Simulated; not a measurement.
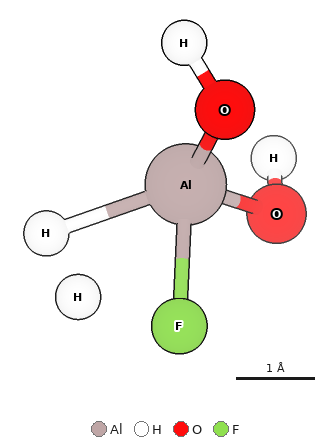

*The input geometry (ball-and-stick view, seen at a tilt). Sticks mark near contacts.*

Bond lengths as drawn: Al–F 1.99 Å, Al–H 1.91 Å, Al–O 1.78 Å and H–O 1.01 Å.

# Geometry relaxation of AlH4O2F

System: AlH4O2F.
Method: RKS BHLYP-D4/def2-SVP.

The input holds or restrains some coordinates. It belongs to a series of runs on one base structure; here: pulled along the bonds that form and break, towards end B.

What the program printed
```
The last accepted step is kept in [file] (removed where the run ends without a failure and the disk answers)
Engine: dft, x86_64-unknown-linux-gnu
Functional definition: BHLYP
  parameter a = 0.5
  exchange = (1 - a)*b88_x + a*exact_x
  correlation = lyp_c
804 factors; integrals over basis functions are off by at most 4.0e-4 eV
mean field evaluation 1: about -13454.9177 eV, gradient 7.0e1 eV
mean field evaluation 2: about -13444.4660 eV, gradient 1.0e2 eV
mean field evaluation 4: about -13463.8448 eV, gradient 9.8e-1 eV
mean field evaluation 8: about -13463.8793 eV, gradient 6.5e-2 eV
mean field -13463.87931429 eV, -494.7884386550 hartree, gradient 8.4e-5 eV, S^2 0.000000; 0 other end points of the search recorded, 0 dependent functions left out
the calculation of the forces begins
reference -13463.87947793 eV, -494.7884446685 hartree; 21, 21 occupied and 59, 59 virtual orbitals, 804 factors
relax step   1: F+E_penalty+E_count = -13464.01872673 eV  Δ(F+E_penalty+E_count) = +0.000e0 eV  max|allowed force component| = 5.022e0 eV/Å  E_restraint = 21.20490770 eV  max|allowed force component, restraints' pulls added| = 2.448e1 eV/Å  Δτ_max = 0.0000 Å  (25 SCF iters, accepted)
  distance Al 0 - F 6 = 1.9900 Å
  distance H 7 - H 1 = 1.0233 Å
  distance Al 0 - H 1 = 1.9100 Å
  distance H 7 - F 6 = 1.4351 Å
these checks for a lower state are left out or cut short: starts, cluster_reference, orbital_swaps, neighbouring_geometries, increment
804 factors; integrals over basis functions are off by at most 3.2e-4 eV
mean field evaluation 16: about -13464.1653 eV, gradient 1.3e1 eV
mean field -13464.98451434 eV, -494.8290540077 hartree, gradient 1.2e-5 eV, S^2 0.000000; 0 other end points of the search recorded, 0 dependent functions left out
the calculation of the forces begins
reference -13464.98467677 eV, -494.8290599769 hartree; 21, 21 occupied and 59, 59 virtual orbitals, 804 factors
relax step   2: F+E_penalty+E_count = -13465.11808031 eV  Δ(F+E_penalty+E_count) = -1.099e0 eV  max|allowed force component| = 5.678e0 eV/Å  E_restraint = 7.75279637 eV  max|allowed force component, restraints' pulls added| = 1.405e1 eV/Å  Δτ_max = 0.1992 Å  (34 SCF iters, accepted)
  distance Al 0 - F 6 = 1.8898 Å
  distance H 7 - H 1 = 0.8325 Å
  distance Al 0 - H 1 = 2.2491 Å
  distance H 7 - F 6 = 1.6885 Å
these checks for a lower state are left out or cut short: starts, cluster_reference, orbital_swaps, neighbouring_geometries, increment
804 factors; integrals over basis functions are off by at most 2.6e-4 eV
mean field -13465.94331235 eV, -494.8642891847 hartree, gradient 1.8e-5 eV, S^2 0.000000; 0 other end points of the search recorded, 0 dependent functions left out
the calculation of the forces begins
reference -13465.94347014 eV, -494.8642949834 hartree; 21, 21 occupied and 59, 59 virtual orbitals, 804 factors
relax step   3: F+E_penalty+E_count = -13466.08068752 eV  Δ(F+E_penalty+E_count) = -9.626e-1 eV  max|allowed force component| = 4.116e0 eV/Å  E_restraint = 1.28491649 eV  max|allowed force component, restraints' pulls added| = 7.385e0 eV/Å  Δτ_max = 0.1948 Å  (29 SCF iters, accepted)
  distance Al 0 - F 6 = 1.7536 Å
  distance H 7 - H 1 = 0.7110 Å
  distance Al 0 - H 1 = 2.5204 Å
  distance H 7 - F 6 = 1.9730 Å
these checks for a lower state are left out or cut short: starts, cluster_reference, orbital_swaps, neighbouring_geometries, increment
804 factors; integrals over basis functions are off by at most 2.7e-4 eV
mean field evaluation 32: about -13466.3678 eV, gradient 3.0e-1 eV
mean field -13466.39986551 eV, -494.8810672039 hartree, gradient 1.4e-5 eV, S^2 0.000000; 0 other end points of the search recorded, 0 dependent functions left out
the calculation of the forces begins
reference -13466.40002080 eV, -494.8810729107 hartree; 21, 21 occupied and 59, 59 virtual orbitals, 804 factors
relax step   4: F+E_penalty+E_count = -13466.53742720 eV  Δ(F+E_penalty+E_count) = -4.567e-1 eV  max|allowed force component| = 2.263e0 eV/Å  E_restraint = 0.04439846 eV  max|allowed force component, restraints' pulls added| = 1.219e0 eV/Å  Δτ_max = 0.1944 Å  (28 SCF iters, accepted)
  distance Al 0 - F 6 = 1.6591 Å
  distance H 7 - H 1 = 0.7022 Å
  distance Al 0 - H 1 = 2.7451 Å
  distance H 7 - F 6 = 2.1197 Å
these checks for a lower state are left out or cut short: starts, cluster_reference, orbital_swaps, neighbouring_geometries, increment
804 factors; integrals over basis functions are off by at most 2.8e-4 eV
mean field -13466.53294803 eV, -494.8859578963 hartree, gradient 1.8e-5 eV, S^2 0.000000; 0 other end points of the search recorded, 0 dependent functions left out
the calculation of the forces begins
reference -13466.53310225 eV, -494.8859635635 hartree; 21, 21 occupied and 59, 59 virtual orbitals, 804 factors
relax step   5: F+E_penalty+E_count = -13466.67215730 eV  Δ(F+E_penalty+E_count) = -1.347e-1 eV  max|allowed force component| = 1.246e0 eV/Å  E_restraint = 0.07789854 eV  max|allowed force component, restraints' pulls added| = 9.494e-1 eV/Å  Δτ_max = 0.1984 Å  (27 SCF iters, accepted)
  distance Al 0 - F 6 = 1.6778 Å
  distance H 7 - H 1 = 0.7218 Å
  distance Al 0 - H 1 = 2.7795 Å
  distance H 7 - F 6 = 2.1491 Å
these checks for a lower state are left out or cut short: starts, cluster_reference, orbital_swaps, neighbouring_geometries, increment
804 factors; integrals over basis functions are off by at most 2.8e-4 eV
mean field -13466.56567684 eV, -494.8871606580 hartree, gradient 1.1e-5 eV, S^2 0.000000; 0 other end points of the search recorded, 0 dependent functions left out
the calculation of the forces begins
reference -13466.56583159 eV, -494.8871663449 hartree; 21, 21 occupied and 59, 59 virtual orbitals, 804 factors
relax step   6: F+E_penalty+E_count = -13466.70461993 eV  Δ(F+E_penalty+E_count) = -3.246e-2 eV  max|allowed force component| = 1.424e0 eV/Å  E_restraint = 0.09627906 eV  max|allowed force component, restraints' pulls added| = 1.547e0 eV/Å  Δτ_max = 0.1928 Å  (29 SCF iters, accepted)
  distance Al 0 - F 6 = 1.6760 Å
  distance H 7 - H 1 = 0.7380 Å
  distance Al 0 - H 1 = 2.7608 Å
  distance H 7 - F 6 = 2.1319 Å
these checks for a lower state are left out or cut short: starts, cluster_reference, orbital_swaps, neighbouring_geometries, increment
804 factors; integrals over basis functions are off by at most 2.9e-4 eV
mean field -13466.60649838 eV, -494.8886608219 hartree, gradient 1.1e-5 eV, S^2 0.000000; 0 other end points of the search recorded, 0 dependent functions left out
the calculation of the forces begins
reference -13466.60665257 eV, -494.8886664879 hartree; 21, 21 occupied and 59, 59 virtual orbitals, 804 factors
relax step   7: F+E_penalty+E_count = -13466.74593239 eV  Δ(F+E_penalty+E_count) = -4.131e-2 eV  max|allowed force component| = 1.625e0 eV/Å  E_restraint = 0.05312909 eV  max|allowed force component, restraints' pulls added| = 5.668e-1 eV/Å  Δτ_max = 0.1999 Å  (33 SCF iters, accepted)
  distance Al 0 - F 6 = 1.6634 Å
  distance H 7 - H 1 = 0.7128 Å
  distance Al 0 - H 1 = 2.7544 Å
  distance H 7 - F 6 = 2.1232 Å
these checks for a lower state are left out or cut short: starts, cluster_reference, orbital_swaps, neighbouring_geometries, increment
804 factors; integrals over basis functions are off by at most 3.0e-4 eV
mean field evaluation 64: about -13466.6337 eV, gradient 1.5e-3 eV
mean field -13466.63368155 eV, -494.8896597850 hartree, gradient 1.5e-5 eV, S^2 0.000000; 0 other end points of the search recorded, 0 dependent functions left out
the calculation of the forces begins
reference -13466.63383569 eV, -494.8896654495 hartree; 21, 21 occupied and 59, 59 virtual orbitals, 804 factors
relax step   8: F+E_penalty+E_count = -13466.77285922 eV  Δ(F+E_penalty+E_count) = -2.693e-2 eV  max|allowed force component| = 1.511e0 eV/Å  E_restraint = 0.05541020 eV  max|allowed force component, restraints' pulls added| = 5.659e-2 eV/Å  Δτ_max = 0.1818 Å  (30 SCF iters, accepted)
```

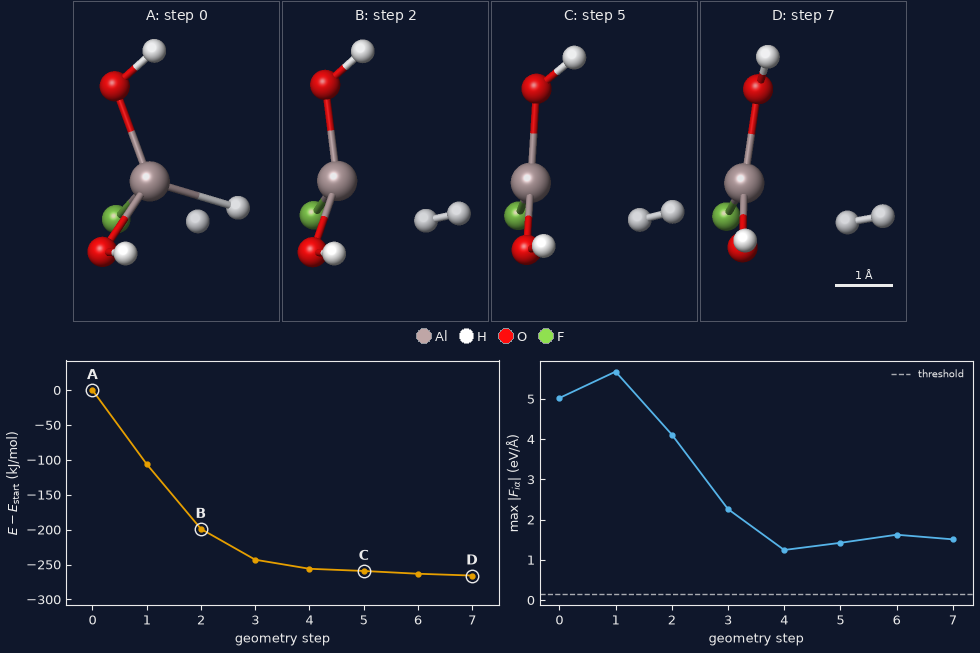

*Frames of the restrained relaxation (ball-and-stick view, seen at an oblique angle) above the curves, on which the letters mark them (the first geometry is step 0 here and step 1 in the log).*

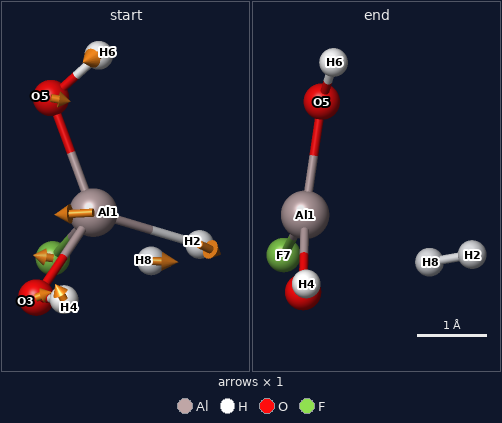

*Before (left) and after (right) the restrained relaxation, at one scale (ball-and-stick view, seen at an oblique angle). The orange arrows give the displacements, at true length.*

Over 7 geometry steps the energy falls by 265.7 kJ/mol. The largest force component goes from 5 to 1.5 eV/Å. Al1 moves most after the best rigid fit: 0.60 Å. By element the largest moves are Al 0.60 Å, H 0.48 Å, F 0.30 Å, O 0.29 Å. Among the contacts that change: Al1–H2 1.910 → 2.757 Å, Al1–F7 1.990 → 1.669 Å, H2–H8 1.023 → 0.716 Å, Al1–O3 1.780 → 1.675 Å. New bonds form: H2–H8 (1.02 → 0.72 Å). Among the angles that change: Al1–O5–H6 109.5° → 132.9°, Al1–O3–H4 109.5° → 130.5°, O3–Al1–F7 96.8° → 116.1°. (Atoms are counted from 1 in the order of the input.)

```
  distance Al 0 - F 6 = 1.6687 Å
  distance H 7 - H 1 = 0.7163 Å
  distance Al 0 - H 1 = 2.7571 Å
  distance H 7 - F 6 = 2.1278 Å
804 factors; integrals over basis functions are off by at most 3.0e-4 eV
mean field -13466.63368155 eV, -494.8896597850 hartree, gradient 1.5e-5 eV, S^2 0.000000; 1 other end points of the search recorded, 0 dependent functions left out
the calculation of the forces begins
reference -13466.63383569 eV, -494.8896654495 hartree; 21, 21 occupied and 59, 59 virtual orbitals, 804 factors
Total energy: -13466.77301336 eV, -494.8947801344 hartree
Atom 0 at     0.006843     0.486040    -0.355560 Å, force     0.022204     0.577223     0.397426 eV/Å
Atom 1 at     0.007276     0.131065     2.378575 Å, force    -0.083093    -1.510622     0.612176 eV/Å
Atom 2 at     1.474219    -0.212877    -0.759521 Å, force    -0.048863    -0.029462    -0.056587 eV/Å
Atom 3 at     1.666446    -1.004933    -1.244837 Å, force     0.030578     0.007776     0.029331 eV/Å
Atom 4 at    -1.522299    -0.136243    -0.624730 Å, force     0.024482    -0.018886    -0.036130 eV/Å
Atom 5 at    -1.831536    -0.945586    -1.009510 Å, force     0.001135     0.022984     0.010907 eV/Å
Atom 6 at     0.081846     2.003028     0.335511 Å, force    -0.035200    -0.468882    -0.418399 eV/Å
Atom 7 at     0.044405     0.779105     2.075672 Å, force     0.088757     1.419869    -0.538725 eV/Å
Dipole moment:    -0.054302    -0.765912    -0.345160 e Å
```

Trajectory as extended XYZ (Å, eV, eV/Å), 8 frames, from step=1 to step=8
```
8
Properties=species:S:1:pos:R:3:forces:R:3 step=1 energy=-13464.01873
Al    0.0000    0.0000    0.0000    0.3053   5.0218  -1.4550
H     0.0000    0.0000    1.9100    0.0464   1.0954  -0.3686
O     1.5415    0.0000   -0.8900   -0.9765  -3.5685   1.1862
H     1.8414   -0.9519   -1.0449   -0.3861   2.4354   0.0580
O    -1.5415    0.0000   -0.8900    0.4075  -3.2471   2.1826
H    -2.0512   -0.8467   -0.6815    0.8468   2.1725  -0.8079
F     0.0892    1.8864    0.6275   -0.1957  -2.7300   0.5882
H     0.0478    1.0118    1.7645   -0.0477  -1.1796  -1.3836
8
Properties=species:S:1:pos:R:3:forces:R:3 step=2 energy=-13465.11808
Al    0.0031    0.1114   -0.1508    0.2097   5.6782  -0.4325
H     0.0031    0.0661    2.0979    0.0315   0.7357  -0.3219
O     1.5566   -0.0191   -0.8974   -0.7399  -2.4490   0.8111
H     1.8396   -0.9441   -1.0453    0.0367   1.2416  -0.1494
O    -1.5572   -0.0173   -0.8945    0.4743  -2.2420   1.4496
H    -2.0467   -0.8392   -0.6831    0.2701   1.1661  -0.5763
F     0.0879    1.8795    0.5109   -0.2277  -2.8273  -0.8959
H     0.0408    0.8624    1.8578   -0.0546  -1.3033   0.1153
8
Properties=species:S:1:pos:R:3:forces:R:3 step=3 energy=-13466.08069
Al    0.0059    0.2497   -0.2879    0.0063   4.1158  -0.0909
H     0.0043    0.0829    2.2270   -0.1030  -2.1012   0.7055
O     1.5596   -0.0440   -0.8941   -0.4782  -1.1363   0.4922
H     1.8401   -0.9415   -1.0469    0.2990   0.0807  -0.2617
O    -1.5592   -0.0396   -0.8880    0.5683  -1.0073   0.7287
H    -2.0445   -0.8354   -0.6846   -0.1798   0.1552  -0.2613
F     0.0849    1.8724    0.3723   -0.2029  -1.8937  -0.6611
H     0.0361    0.7552    1.9978    0.0904   1.7869  -0.6515
8
Properties=species:S:1:pos:R:3:forces:R:3 step=4 energy=-13466.53743
Al    0.0053    0.3977   -0.4140    0.0674   1.0113  -0.3684
H     0.0040    0.0553    2.3096   -0.1112  -2.2629   0.7830
O     1.5672   -0.0751   -0.8816   -0.7756  -0.3337   0.3581
H     1.8334   -0.9686   -1.0505    0.1800  -0.1309  -0.2047
O    -1.5582   -0.0619   -0.8864    0.7856  -0.2511   0.3870
H    -2.0334   -0.8536   -0.6741   -0.1557  -0.0933  -0.1241
F     0.0729    1.8877    0.3125   -0.0930  -0.0420  -0.1031
H     0.0360    0.7181    2.0800    0.1025   2.1027  -0.7279
8
Properties=species:S:1:pos:R:3:forces:R:3 step=5 energy=-13466.67216
Al    0.0087    0.5251   -0.4681    0.2093   0.9285   0.5409
H    -0.0058   -0.0228    2.2568   -0.0668  -1.2461   0.5087
O     1.5379   -0.0901   -0.8101   -0.3011  -0.3175   0.0505
H     1.7574   -1.0016   -0.9751    0.0494   0.1564  -0.1221
O    -1.5166   -0.0661   -0.8327    0.1089  -0.3088   0.1401
H    -1.9458   -0.8765   -0.5796    0.0041   0.1454  -0.1770
F     0.0631    2.0204    0.2911   -0.0645  -0.5812  -0.5386
H     0.0283    0.6110    1.9132    0.0608   1.2234  -0.4024
8
Properties=species:S:1:pos:R:3:forces:R:3 step=6 energy=-13466.70462
Al    0.0195    0.4900   -0.4476   -0.0232   1.4241   0.7165
H    -0.0175    0.0197    2.2726   -0.0338  -0.7009   0.2060
O     1.5173   -0.1123   -0.8371    0.4123  -0.8086  -0.1250
H     1.7258   -1.0106   -1.0857    0.0388   0.3587  -0.0415
O    -1.4883   -0.0792   -0.8518   -0.3707  -0.5689   0.1140
H    -1.9175   -0.9062   -0.6563    0.0015   0.2098  -0.1890
F     0.0752    1.9708    0.3354   -0.0523  -0.4843  -0.5292
H     0.0126    0.7275    2.0661    0.0274   0.5703  -0.1518
8
Properties=species:S:1:pos:R:3:forces:R:3 step=7 energy=-13466.74593
Al    0.0220    0.5134   -0.3701   -0.0720   0.1314   0.1791
H    -0.0015    0.1000    2.3530   -0.0853  -1.6253   0.7124
O     1.4914   -0.2084   -0.7281    0.0850  -0.2342  -0.1860
H     1.7125   -0.9901   -1.2308   -0.1284   0.3484   0.2299
O    -1.4843   -0.1108   -0.7347   -0.2177  -0.3505   0.0400
H    -1.9193   -0.9537   -0.8505    0.3259   0.4953   0.0148
F     0.0725    2.0191    0.3351    0.0053  -0.3233  -0.3768
H     0.0339    0.7302    2.0218    0.0874   1.5582  -0.6134
8
Properties=species:S:1:pos:R:3:forces:R:3 step=8 energy=-13466.77286
Al    0.0068    0.4860   -0.3556    0.0222   0.5772   0.3974
H     0.0073    0.1311    2.3786   -0.0831  -1.5106   0.6122
O     1.4742   -0.2129   -0.7595   -0.0489  -0.0295  -0.0566
H     1.6664   -1.0049   -1.2448    0.0306   0.0078   0.0293
O    -1.5223   -0.1362   -0.6247    0.0245  -0.0189  -0.0361
H    -1.8315   -0.9456   -1.0095    0.0011   0.0230   0.0109
F     0.0818    2.0030    0.3355   -0.0352  -0.4689  -0.4184
H     0.0444    0.7791    2.0757    0.0888   1.4199  -0.5387
```

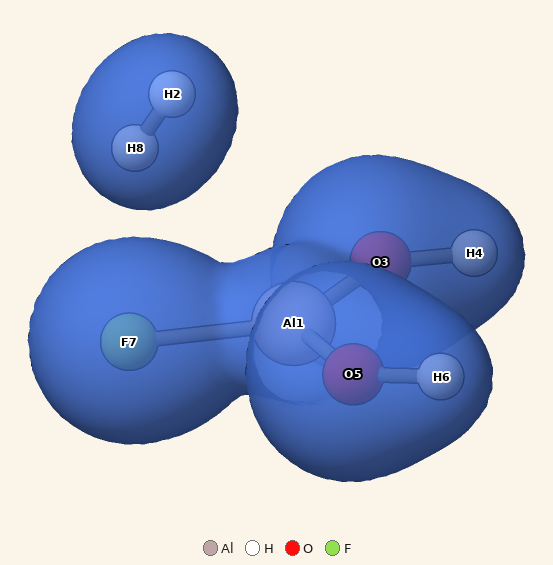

*Isosurface of the total electron density at 0.2 e/Å³ (blue), seen at an oblique angle.*

At this value the surface falls into two separate pieces. It is pinched off along the Al···H (2.45 Å) contacts. On the grid the lowest density along these lines, outside the cores, is 0.09 e/Å³ (Al···H, 2.45 Å), 0.66 e/Å³ (Al–F, 1.67 Å), 0.74 e/Å³ (Al–O, 1.67 Å) and 1.9 e/Å³ (H–H, 0.72 Å).

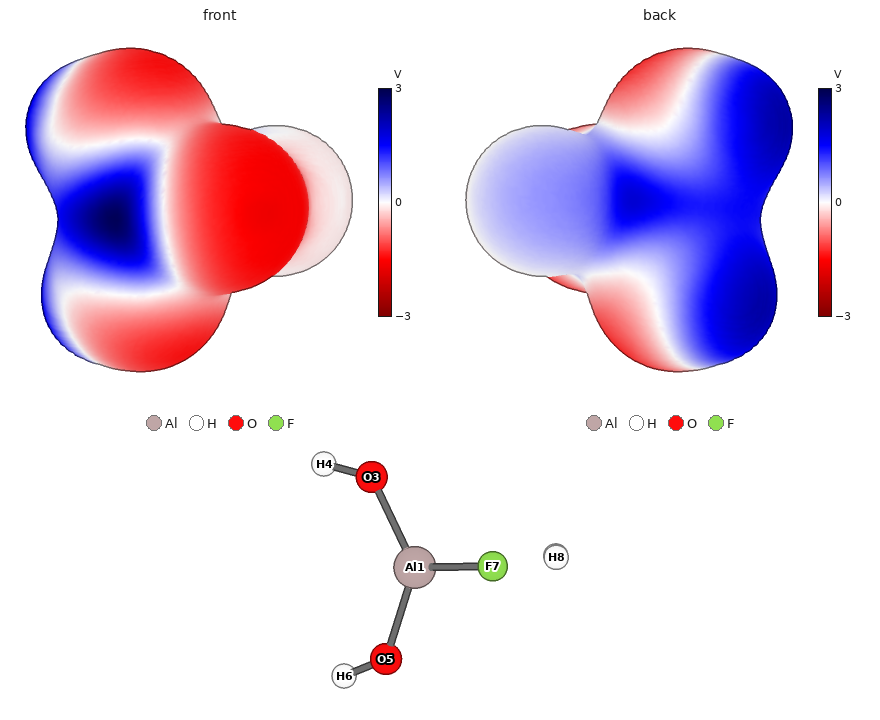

*The electrostatic potential painted on the density surface at 0.001 e/bohr³, seen face on and from behind; red is negative and blue positive. The bare structure is drawn below in the same view.*

A positive charge is drawn to the negative regions and a negative charge to the positive ones.

This output came from the following input.

Input
```yaml
crystal:
  periodic: [false, false, false]
  atoms:
    - { symbol: Al, position_ang: [0.0, 0.0, 0.0] }
    - { symbol: H, position_ang: [0.0, 0.0, 1.91] }
    - { symbol: O, position_ang: [1.5415, 0.0, -0.89] }
    - { symbol: H, position_ang: [1.8414, -0.9519, -1.0449] }
    - { symbol: O, position_ang: [-1.5415, 0.0, -0.89] }
    - { symbol: H, position_ang: [-2.0512, -0.8467, -0.6815] }
    - { symbol: F, position_ang: [0.0892, 1.8864, 0.6275] }
    - { symbol: H, position_ang: [0.0478, 1.0118, 1.7645] }
basis:
  gaussian: { orbitals: def2-SVP }
hamiltonian:
  xc: { name: BHLYP }
  dispersion: d4
relax:
  f_tol: 0.15
  max_steps: 25
  restrain:
    - { distance: [0, 6], at: 1.69, k: 30.0 }
    - { distance: [7, 1], at: 0.66, k: 30.0 }
    - { distance: [0, 1], at: 2.76, k: 30.0 }
    - { distance: [7, 6], at: 2.12, k: 30.0 }
output:
  orbitals: {}
```

Launched with:
```bash
dft run input.yaml --threads 1 --pin off --max-ram 2048MiB --backend cpu --events-out ev --progress --plain --runs-dir out
```

Key numbers

- outcome: converged under the restraints of the input
- total energy: −13466.7730 eV
- mean-field energy: −13466.6338 eV
- largest force (length of the vector) at the end, held atoms and coordinates included: 1.632 eV/Å
- hardware: 1 thread of AMD EPYC (Zen 3), 32 GiB of memory available, shared host
- wall time: 41 s
- peak memory: 0.16 GiB
